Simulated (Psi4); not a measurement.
## Single-point calculation of CH₃P

The run: single-point calculation of CH₃P (phosphethene), SMILES C=P. Method and program: A-CCSD(T)/6-31G, RHF (Psi4 1.11).

The geometry comes from this level: GFN2-xTB.

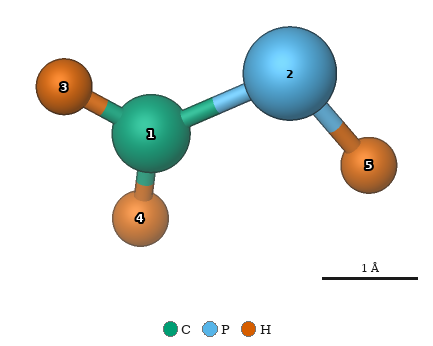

Figure 1. The input geometry (ball-and-stick view, seen at a tilt; atoms are numbered from 1 in the order of the input).

### The input (input.in)
```
memory 1600 mb

molecule geom {
  C     -0.215490    -0.492820     0.091040
  P      0.745240     0.776720     0.571430
  H     -0.319450    -1.355480     0.729180
  H     -0.760850    -0.526780    -0.836820
  H      0.550550     1.598360    -0.554830
  units angstrom
}

set basis 6-31G
set freeze_core true
set cc_type cd
set scf_type cd

e, wfn = energy("a-ccsd(t)", return_wfn=True)
```

Machine: 1 thread of Intel Xeon @ 2.90GHz (Ice Lake), 192 GiB of memory available, shared host.

Launched with:
```bash
psi4 -i input.in -o input.out -n 1
```

### The program's output
```
Psi4 1.11 release

   => Loading Basis Set <=

    Name: 6-31G
    Role: ORBITAL
    Keyword: BASIS

         ---------------------------------------------------------
                                   SCF
                              RHF Reference
                        1 Threads,   1525 MiB Core
         ---------------------------------------------------------

  ==> Geometry <==

    Molecular point group: c1
    Full point group: C1

    Geometry (in Angstrom), charge = 0, multiplicity = 1:

       Center              X                  Y                   Z               Mass
    ------------   -----------------  -----------------  -----------------  -----------------
         C           -0.649496743483    -0.881060251384    -0.302987209334    12.000000000000
         P            0.311233256517     0.388479748616     0.177402790666    30.973761998420
         H           -0.753456743483    -1.743720251384     0.335152790666     1.007825032230
         H           -1.194856743483    -0.915020251384    -1.230847209334     1.007825032230
         H            0.116543256517     1.210119748616    -0.948857209334     1.007825032230

  Running in c1 symmetry.

  Rotational constants: A =      4.73488  B =      0.55227  C =      0.49458 [cm^-1]
  Rotational constants: A = 141947.98813  B =  16556.59065  C =  14827.17281 [MHz]
  Nuclear repulsion =   48.777190341997539

  Charge       = 0
  Multiplicity = 1
  Electrons    = 24
  Nalpha       = 12
  Nbeta        = 12

  ==> Algorithm <==

  SCF Algorithm Type is CD.
  DIIS enabled.
  MOM disabled.
  Fractional occupation disabled.
  Guess Type is SAD.
  Energy threshold   = 1.00e-08
  Density threshold  = 1.00e-08
  Integral threshold = 1.00e-12

  ==> Primary Basis <==

  Basis Set: 6-31G
    Blend: 6-31G
    Number of shells: 18
    Number of basis functions: 28
    Number of Cartesian functions: 28
    Spherical Harmonics?: false
    Max angular momentum: 1

  ==> Integral Setup <==

  ==> CDJK: Cholesky-decomposed J/K Matrices <==

    J tasked:                     Yes
    K tasked:                     Yes
    wK tasked:                     No
    Integrals threads:              1
    Memory [MiB]:                1144
    Algorithm:                   Core
    Integral Cache:              SAVE
    Schwarz Cutoff:             1E-12
    Cholesky tolerance:      1.00E-04
    No. Cholesky vectors:         116

  Minimum eigenvalue in the overlap matrix is 2.0483816691E-02.
  Reciprocal condition number of the overlap matrix is 4.8799703268E-03.
    Using symmetric orthogonalization.

  ==> Pre-Iterations <==

  SCF Guess: Superposition of Atomic Densities via on-the-fly atomic UHF (no occupation information).

   -------------------------
    Irrep   Nso     Nmo
   -------------------------
     A         28      28
   -------------------------
    Total      28      28
   -------------------------

  ==> Iterations <==

                        Total Energy        Delta E     RMS |[F,P]|

   @RHF iter SAD:  -379.69462694592522   -3.79695e+02   0.00000e+00
   @RHF iter   1:  -380.19685143743698   -5.02224e-01   7.17554e-03 ADIIS/DIIS
   @RHF iter   2:  -380.22214732539925   -2.52959e-02   3.70690e-03 ADIIS/DIIS
   @RHF iter   3:  -380.22798322360552   -5.83590e-03   8.54198e-04 ADIIS/DIIS
   @RHF iter   4:  -380.22871949325452   -7.36270e-04   3.62912e-04 ADIIS/DIIS
   @RHF iter   5:  -380.22884336400534   -1.23871e-04   1.39366e-04 ADIIS/DIIS
   @RHF iter   6:  -380.22887931262028   -3.59486e-05   3.14061e-05 DIIS
   @RHF iter   7:  -380.22888110489527   -1.79227e-06   2.69571e-06 DIIS
   @RHF iter   8:  -380.22888111494018   -1.00449e-08   4.01334e-07 DIIS
   @RHF iter   9:  -380.22888111513032   -1.90141e-10   5.32990e-08 DIIS
   @RHF iter  10:  -380.22888111513362   -3.29692e-12   7.94547e-09 DIIS
  Energy and wave function converged.

  ==> Post-Iterations <==

    Orbital Energies [Eh]
    ---------------------

    Doubly Occupied:

       1A    -79.943448     2A    -11.271174     3A     -7.503692
       4A     -5.396550     5A     -5.394311     6A     -5.394159
       7A     -1.000790     8A     -0.765609     9A     -0.625633
      10A     -0.525428    11A     -0.390666    12A     -0.364304

    Virtual:

      13A      0.069691    14A      0.180536    15A      0.251814
      16A      0.290149    17A      0.304638    18A      0.399710
      19A      0.479706    20A      0.491153    21A      0.576718
      22A      0.808014    23A      0.826520    24A      0.843233
      25A      1.147876    26A      1.179661    27A      1.220140
      28A      1.230791

    Final Occupation by Irrep:
              A
    DOCC [    12 ]
    NA   [    12 ]
    NB   [    12 ]

  @RHF Final Energy:  -380.22888111513362

   => Energetics <=

    Nuclear Repulsion Energy =             48.7771903419975388
    One-Electron Energy =                -620.8606156377474008
    Two-Electron Energy =                 191.8545441806162728
    Total Energy =                       -380.2288811151336176

Computation Completed

Properties will be evaluated at   0.000000,   0.000000,   0.000000 [a0]

Properties computed using the SCF density matrix

 Multipole Moments:

 ------------------------------------------------------------------------------------
     Multipole            Electronic (a.u.)      Nuclear  (a.u.)        Total (a.u.)
 ------------------------------------------------------------------------------------

 L = 1.  Multiply by 2.5417464519 to convert [e a0] to [Debye]
 Dipole X            :          1.6246580           -2.0035856           -0.3789276
 Dipole Y            :          1.4478722           -1.7154670           -0.2675948
 Dipole Z            :          1.4796898           -1.8924341           -0.4127444
 Magnitude           :                                                    0.6209275

 ------------------------------------------------------------------------------------

	total time  =          1 seconds =       0.02 minutes

  Module DFOCC Options:
  ----------------------------------------------------------------------------
  ACTIVE                        => (empty)
  BASIS_RELATIVISTIC            => (empty)
  BENCH                         => (empty)
  CC_DIIS_MAX_VECS              => (empty)
  CC_DIIS_MIN_VECS              => (empty)
  CC_LAMBDA                     => (empty)
  CC_MAXITER                    => (empty)
  CC_TYPE                       => CD              !
  CHOLESKY                      => TRUE            !
  CHOLESKY_TOLERANCE            => (empty)
  CI_TYPE                       => (empty)
  COMPUT_S2                     => (empty)
  CUBEPROP_BASIS_FUNCTIONS      => (empty)
  CUBEPROP_FILEPATH             => (empty)
  CUBEPROP_ISOCONTOUR_THRESHOLD => (empty)
  CUBEPROP_ORBITALS             => (empty)
  CUBEPROP_TASKS                => (empty)
  CUBIC_BASIS_TOLERANCE         => (empty)
  CUBIC_BLOCK_MAX_POINTS        => (empty)
  CUBIC_GRID_OVERAGE            => (empty)
  CUBIC_GRID_SPACING            => (empty)
  CUTOFF                        => (empty)
  DDX                           => (empty)
  DEBUG                         => (empty)
  DERTYPE                       => (empty)
  DF_BASIS_CC                   => (empty)
  DIE_IF_NOT_CONVERGED          => (empty)
  DKH_ORDER                     => (empty)
  DOCC                          => (empty)
  DO_DIIS                       => (empty)
  DO_LEVEL_SHIFT                => (empty)
  DO_SCS                        => FALSE           !
  DO_SOS                        => FALSE           !
  E3_SCALE                      => (empty)
  EKT_IP                        => (empty)
  EXTERNAL_POTENTIAL_SYMMETRY   => (empty)
  E_CONVERGENCE                 => 1e-06           !
  FREEZE_CORE                   => TRUE            !
  FREEZE_CORE_POLICY            => (empty)
  FROZEN_DOCC                   => (empty)
  FROZEN_UOCC                   => (empty)
  HESS_TYPE                     => (empty)
  INTEGRAL_CUTOFF               => (empty)
  INTEGRAL_PACKAGE              => (empty)
  LEVEL_SHIFT                   => (empty)
  LINEQ_SOLVER                  => (empty)
  LITERAL_CFOUR                 => (empty)
  LS_THC_BASIS_TOLERANCE        => (empty)
  LS_THC_DF                     => (empty)
  LS_THC_PRUNING_SCHEME         => (empty)
  LS_THC_RADIAL_POINTS          => (empty)
  LS_THC_SPHERICAL_POINTS       => (empty)
  LS_THC_S_EPSILON              => (empty)
  LS_THC_WEIGHTS_TOLERANCE      => (empty)
  MAT_NUM_COLUMN_PRINT          => (empty)
  MAX_MOGRAD_CONVERGENCE        => (empty)
  MAX_RADIAL_MOMENT             => (empty)
  MBIS_D_CONVERGENCE            => (empty)
  MBIS_MAXITER                  => (empty)
  MBIS_PRUNING_SCHEME           => (empty)
  MBIS_RADIAL_POINTS            => (empty)
  MBIS_SPHERICAL_POINTS         => (empty)
  MOLDEN_WITH_VIRTUAL           => (empty)
  MOLDEN_WRITE                  => (empty)
  MO_DIIS_NUM_VECS              => (empty)
  MO_MAXITER                    => (empty)
  MO_STEP_MAX                   => (empty)
  MP2_AMP_TYPE                  => (empty)
  MP2_OS_SCALE                  => (empty)
  MP2_SOS_SCALE                 => (empty)
  MP2_SOS_SCALE2                => (empty)
  MP2_SS_SCALE                  => (empty)
  MP2_TYPE                      => (empty)
  MP_TYPE                       => (empty)
  NAT_ORBS                      => FALSE           !
  NUM_FROZEN_DOCC               => (empty)
  NUM_FROZEN_UOCC               => (empty)
  NUM_GPUS                      => (empty)
  OCC_ORBS_PRINT                => (empty)
  OEPROP                        => (empty)
  OO_SCALE                      => (empty)
  OPT_METHOD                    => (empty)
  ORBITAL_OPTIMIZER_PACKAGE     => (empty)
  ORB_OPT                       => FALSE           !
  ORB_RESP_SOLVER               => (empty)
  ORTH_TYPE                     => (empty)
  PARENT_SYMMETRY               => (empty)
  PCG_BETA_TYPE                 => (empty)
  PCG_CONVERGENCE               => (empty)
  PCG_MAXITER                   => (empty)
  PCM                           => (empty)
  PE                            => (empty)
  PPL_TYPE                      => (empty)
  PRINT                         => (empty)
  PRINT_NOONS                   => (empty)
  PROPERTIES                    => (empty)
  PROPERTIES_ORIGIN             => (empty)
  PUREAM                        => (empty)
  QCHF                          => (empty)
  QC_MODULE                     => (empty)
  RAS1                          => (empty)
  RAS2                          => (empty)
  RAS3                          => (empty)
  RAS4                          => (empty)
  READ_SCF_3INDEX               => (empty)
  REGULARIZATION                => (empty)
  REG_PARAM                     => (empty)
  RELATIVISTIC                  => (empty)
  REMP_A                        => (empty)
  RESTRICTED_DOCC               => (empty)
  RESTRICTED_UOCC               => (empty)
  RMS_MOGRAD_CONVERGENCE        => (empty)
  R_CONVERGENCE                 => (empty)
  SCF_TYPE                      => CD              !
  SCREENING                     => (empty)
  SCS_TYPE                      => (empty)
  SOCC                          => (empty)
  SOS_TYPE                      => (empty)
  TRIPLES_IABC_TYPE             => (empty)
  WFN                           => (empty)
  WFN_TYPE                      => DF-CCSD(AT)     !
  WRITER_FILE_LABEL             => (empty)
  ZORA_BASIS_TOLERANCE          => (empty)
  ZORA_NR_DEBUG                 => (empty)
  ZORA_PRUNING_SCHEME           => (empty)
  ZORA_RADIAL_POINTS            => (empty)
  ZORA_SPHERICAL_POINTS         => (empty)

	Warning: cc_lambda option is changed to TRUE
	For this residual convergence, default PCG convergence is:     1.00e-07
	For this energy convergence, default residual convergence is:     3.16e-07

 ==============================================================================
 ==============================================================================
 ==============================================================================

                       CD-CCSD

 ==============================================================================
 ==============================================================================
 ==============================================================================

	MO spaces...

	 FC   OCC   VIR   FV
	----------------------
	  6    6    16    0
	Reading Cholesky vectors from disk ...
	Cholesky decomposition threshold: 1.00e-04
	Number of Cholesky vectors:     116

	Total memory requirement for DF+CC int:      0.62 MB
	Memory for high mem Wabef algorithm   :      1.16 MB
	I will use the HIGH_MEM Wabef algorithm!

	Computing DF-MP2 energy ...
	=======================================================================
	Nuclear Repulsion Energy (a.u.)    :    48.77719034199754
	CD-HF Energy (a.u.)                :  -380.22888111513362
	REF Energy (a.u.)                  :  -380.22888111513362
	CD-MP2 Correlation Energy (a.u.)   :    -0.15666263229131
	CD-MP2 Total Energy (a.u.)         :  -380.38554374742495
	=======================================================================

 ==============================================================================
 ================ Performing DF-CCSD iterations... ============================
 ==============================================================================

  Iter       E_corr                  DE                 T2 RMS        T1 RMS
  ----   ----------------      ----------------       ----------    ----------
   1      -0.1700710920         -0.0134084597         5.65e-04      3.07e-03
   2      -0.1795587620         -0.0094876700         2.83e-04      7.44e-04
   3      -0.1814018049         -0.0018430429         9.94e-05      4.46e-04
   4      -0.1815833235         -0.0001815186         3.52e-05      8.07e-05
   5      -0.1816079272         -0.0000246038         6.81e-06      1.96e-05
   6      -0.1815949047          0.0000130225         1.49e-06      6.93e-06
   7      -0.1815964773         -0.0000015726         4.09e-07      1.97e-06
   8      -0.1815962523          0.0000002250         1.40e-07      7.82e-07
   9      -0.1815961278          0.0000001245         3.83e-08      2.22e-07

 ==============================================================================
 ===================== DF-CCSD ITERATIONS ARE CONVERGED =======================
 ==============================================================================

	T1 diagnostic reference value:     0.02000000000000
	T1 diagnostic                :     0.01263976431124

	=======================================================================
	================ CCSD FINAL RESULTS ===================================
	=======================================================================
	Nuclear Repulsion Energy (a.u.)    :    48.77719034199754
	SCF Energy (a.u.)                  :  -380.22888111513362
	REF Energy (a.u.)                  :  -380.22888111513362
	CD-CCSD Correlation Energy (a.u.)  :    -0.18159612780091
	CD-CCSD Total Energy (a.u.)        :  -380.41047724293452
	=======================================================================

	total time  =          0 seconds =       0.00 minutes

 ==============================================================================
 ==============================================================================
 ==============================================================================

                       DF-CCSD(T)-Lambda

 ==============================================================================
 ==============================================================================
 ==============================================================================

	Solving Lambda amplitude equations...

 ==============================================================================
 ================ Performing DF-CCSDL iterations... ===========================
 ==============================================================================

  Iter       E_corr                  DE                 L2 RMS        L1 RMS
  ----   ----------------      ----------------       ----------    ----------
   1      -0.1768773462          0.0047187816         1.24e-04      1.43e-03
   2      -0.1760381791          0.0008391671         3.53e-05      1.73e-04
   3      -0.1758374314          0.0002007476         1.23e-05      1.12e-04
   4      -0.1757472408          0.0000901907         5.09e-06      2.98e-05
   5      -0.1757546553         -0.0000074145         1.35e-06      6.42e-06
   6      -0.1757514425          0.0000032128         3.92e-07      1.14e-06
   7      -0.1757512314          0.0000002111         8.93e-08      4.51e-07
   8      -0.1757510309          0.0000002005         2.58e-08      1.70e-07

 ==============================================================================
 ===================== DF-CCSDL ITERATIONS ARE CONVERGED ======================
 ==============================================================================

	total time  =          1 seconds =       0.02 minutes

 ==============================================================================
 ==============================================================================
 ==============================================================================

                       DF-CCSD(AT)

 ==============================================================================
 ==============================================================================
 ==============================================================================

	Computing asymmetric triples (AT) correction...
	Number of ijk combinations: 56
               10.7         0 s
               21.4         0 s
               30.4         0 s
               41.1         0 s
               50.0         0 s
               60.7         0 s
               71.4         0 s
               80.4         0 s
               91.1         0 s
              100.0         0 s
	(AT) Correction (a.u.)             :    -0.00483223050087
	CD-CCSD(AT) Total Energy (a.u.)    :  -380.41530947343540

	total time  =          0 seconds =       0.00 minutes

    Psi4 run time: 0:00:01.75
```

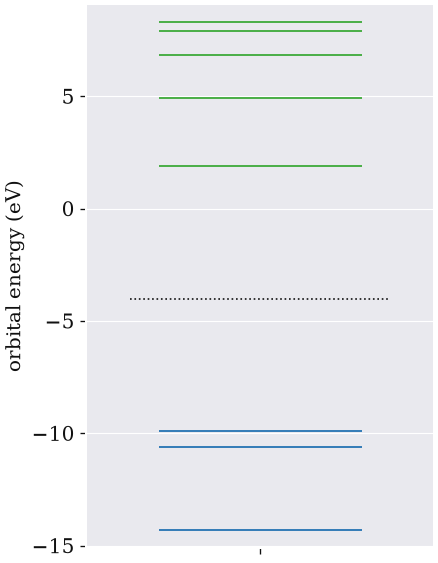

Figure 2. Orbital energies near the frontier (SCF reference); the dotted line parts filled from empty levels, and levels within 0.02 eV of each other stand side by side. Highest filled −9.91 eV, lowest empty 1.90 eV, 11.81 eV apart.

### Key numbers

| quantity | value |
| --- | --- |
| outcome | converged |
| total energy | −380.415309 hartree |
| SCF energy | −380.228881 hartree |
| MP2 energy | −380.385544 hartree |
| CCSD energy | −380.410477 hartree |
| correlation energy | −0.186428 hartree |
| basis functions | 28 |
| HOMO of the SCF reference | −9.91 eV |
| LUMO of the SCF reference | 1.90 eV |
| wall time | 3.3 s |
| peak memory | 0.2 GiB |
